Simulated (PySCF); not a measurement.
Run report: C$_{6}$H$_{11}$N, excited-state calculation

C$_{6}$H$_{11}$N (3-methylvaleronitrile), computed with TDDFT PBE0/def2-SVPD, vertical, gas phase, core orbitals frozen in the response (PySCF 2.14.0).

The geometry comes from this level: GFN2-xTB.

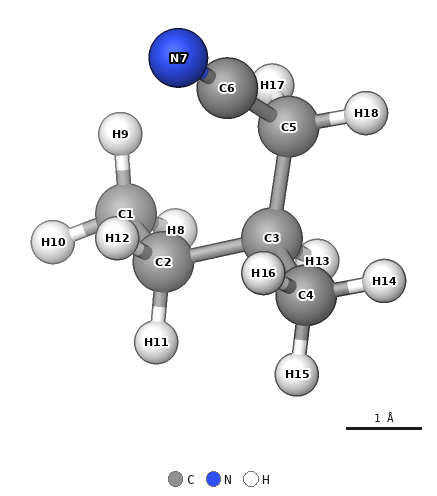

Figure 1. The structure (ball-and-stick view, seen at a tilt; atoms are numbered from 1 in the order of the input).

### Input
```
{"job": {"kind": "uv", "xc": "PBE0", "basis": "def2-SVPD", "nstates": 6, "ntriplets": 2}, "charge": 0, "multiplicity": 1}
C     -1.822692     0.996904     0.595517
C     -0.841822    -0.144517     0.843287
C      0.012466    -0.494560    -0.379774
C      0.886846    -1.712837    -0.089985
C      0.897491     0.687045    -0.818473
C      1.760945     1.131093     0.244221
N      2.442607     1.481810     1.092705
H     -2.419668     0.806491    -0.294743
H     -1.302977     1.943952     0.471271
H     -2.498041     1.098502     1.441493
H     -1.403319    -1.036780     1.129938
H     -0.186133     0.115598     1.677287
H     -0.656614    -0.730638    -1.215808
H      1.466715    -1.990077    -0.968470
H      0.273111    -2.563892     0.195716
H      1.576412    -1.497414     0.723948
H      0.281297     1.531443    -1.137258
H      1.524617     0.384195    -1.662208
```

The first line tells a small driver script what to run in PySCF; the rest is the geometry in Å.

Machine: 1 CPU thread, shared host.

Launch command:
```bash
OMP_NUM_THREADS=1 python <driver script> task.json out
```

### Output
```
coarse grid: 14400 points
cycle   1  E = -289.3473266411  dE =  6.026e-01  |g| = 4.919e-01  |ddm| = 6.052e+00
cycle   2  E = -289.2343667557  dE =  1.130e-01  |g| = 8.765e-01  |ddm| = 1.935e+00
cycle   3  E = -289.4049158735  dE = -1.705e-01  |g| = 1.782e-01  |ddm| = 1.239e+00
cycle   4  E = -289.4121754681  dE = -7.260e-03  |g| = 3.595e-02  |ddm| = 2.311e-01
cycle   5  E = -289.4124637257  dE = -2.883e-04  |g| = 8.652e-03  |ddm| = 7.025e-02
cycle   6  E = -289.4124816233  dE = -1.790e-05  |g| = 2.188e-03  |ddm| = 1.977e-02
cycle   7  E = -289.4124827486  dE = -1.125e-06  |g| = 3.647e-04  |ddm| = 4.242e-03
final grid: 137336 points
cycle   8  E = -289.4548410785  dE = -6.537e-05  |g| = 8.351e-03  |ddm| = 1.719e-01
cycle   9  E = -289.4548377948  dE =  3.284e-06  |g| = 9.108e-03  |ddm| = 3.059e-02
cycle  10  E = -289.4548594384  dE = -2.164e-05  |g| = 6.801e-04  |ddm| = 1.344e-02
cycle  11  E = -289.4548595297  dE = -9.135e-08  |g| = 3.290e-04  |ddm| = 1.803e-03
cycle  12  E = -289.4548595467  dE = -1.704e-08  |g| = 1.868e-04  |ddm| = 5.907e-04
cycle  13  E = -289.4548595540  dE = -7.255e-09  |g| = 4.166e-05  |ddm| = 2.807e-04
cycle  14  E = -289.4548595544  dE = -4.011e-10  |g| = 5.456e-06  |ddm| = 7.127e-05
```

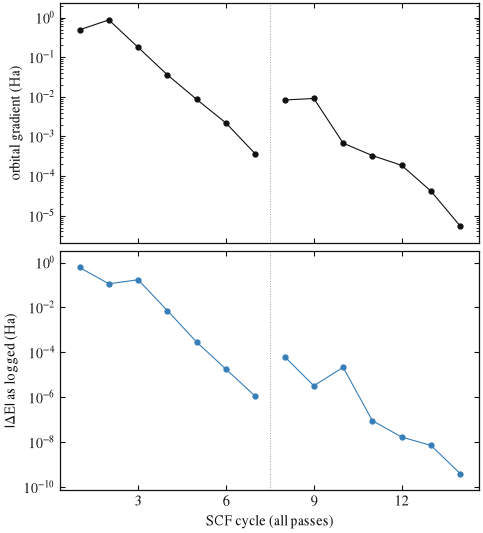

Figure 2. Convergence of the self-consistent field: orbital gradient and size of the energy change against the SCF cycle. The dotted line marks the change from a coarse to the final integration grid. The first 7 cycles use a coarse grid, the final grid takes over at cycle 8, and the field converges after 14 cycles in all.

```
converged SCF energy = -289.4548595544

Static polarisability (au): isotropic 74.538, principal 68.342 74.813 80.460

Singlet excitations
state   eV       nm        f      main configurations
  1   7.8240    158.5   0.00012   H-1->L 0.30, H-1->L+2 0.14, H->L+1 0.14
  2   8.1150    152.8   0.00678   H->L 0.47, H-1->L+1 0.17, H->L+2 0.09
  3   8.1740    151.7   0.00266   H->L+1 0.39, H-1->L 0.19, H->L+3 0.12
  4   8.5517    145.0   0.00239   H->L 0.32, H-2->L 0.20, H-1->L 0.13
  5   8.6361    143.6   0.00921   H-1->L 0.29, H->L 0.13, H->L+2 0.12
  6   8.7878    141.1   0.01978   H-2->L 0.44, H-3->L 0.36

Triplet excitations (Tamm-Dancoff, eV): 6.4520 7.0241
```

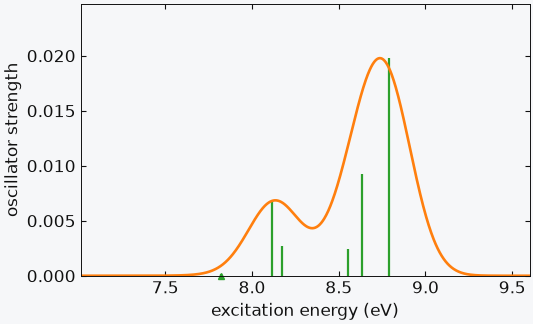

Figure 3. Computed excitations as sticks (degenerate states added up, dark ones marked on the axis), with a Gaussian envelope of 0.35 eV full width at half maximum, scaled to the tallest. Of the 6 states the lowest lies at 7.82 eV (f = 0.000); the strongest line is at 8.79 eV, or 141 nm (f = 0.020).

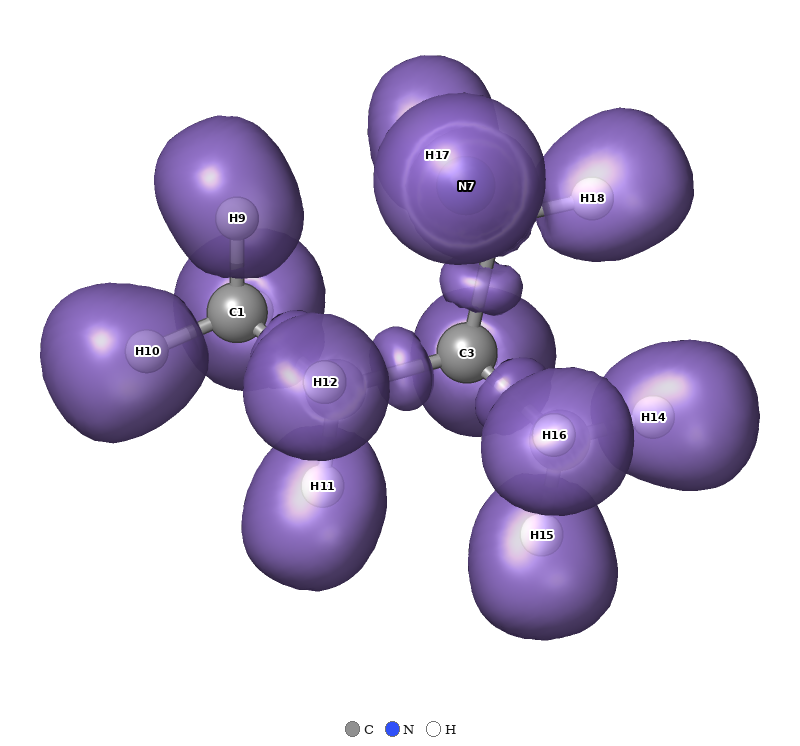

Figure 4. Isosurface of the electron localisation function at 0.8 (purple), seen at a tilt. Core shells and regions of very low density are left out. Along the contacts the grid gives the following. C–N (1.14 Å): the ELF peaks at about 0.85 between the atoms; a double or triple bond. C–C (1.44 Å): the ELF peaks at about 0.95 between the atoms (a shared electron pair).

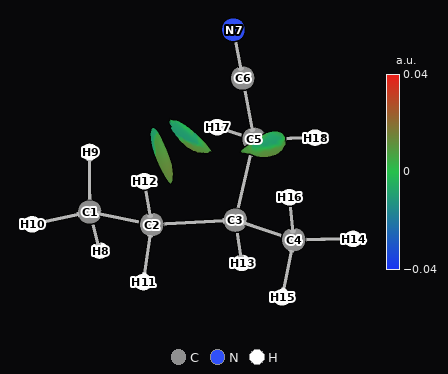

Figure 5. Non-covalent interaction (NCI) plot: the surface where the reduced density gradient is 0.6, for densities under 0.05 a.u., coloured by sign(λ₂)ρ; seen at a tilt. Between H16 and C4 on one side and C6 and C5 on the other: a weak, van der Waals-like contact (green)

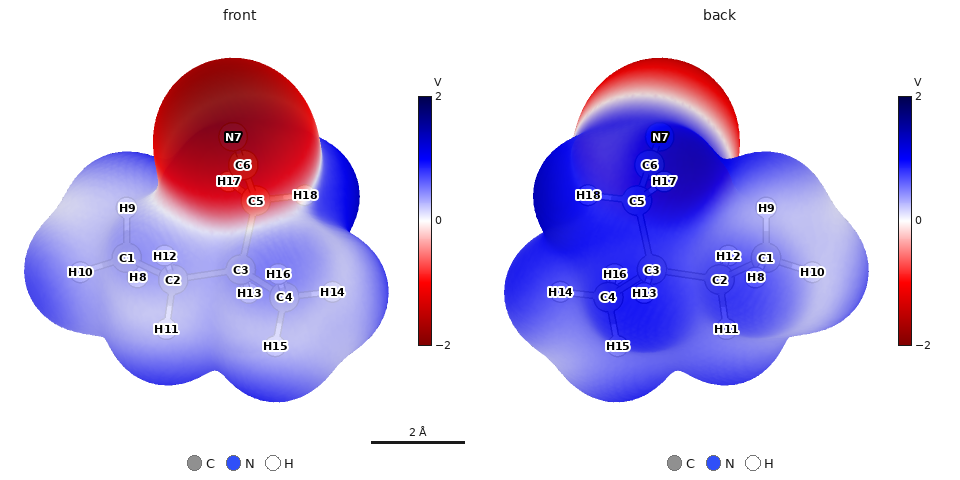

Figure 6. The electrostatic potential painted on the density surface at 0.002 e/bohr³, seen at a tilt and from behind; red is negative and blue positive. Its dipole moment is 4.01 D.

### Summary

- outcome: converged
- total energy: −289.454860 hartree
- HOMO: −9.14 eV
- LUMO: 0.32 eV
- dipole moment: 4.01 D
- mean polarisability: 74.54 a.u.
- lowest singlet excitation: 7.82 eV
- wall time: 40 s
- peak memory: 0.87 GiB

Hardware used: one thread of Arm Neoverse V2. The machine was shared with other jobs.
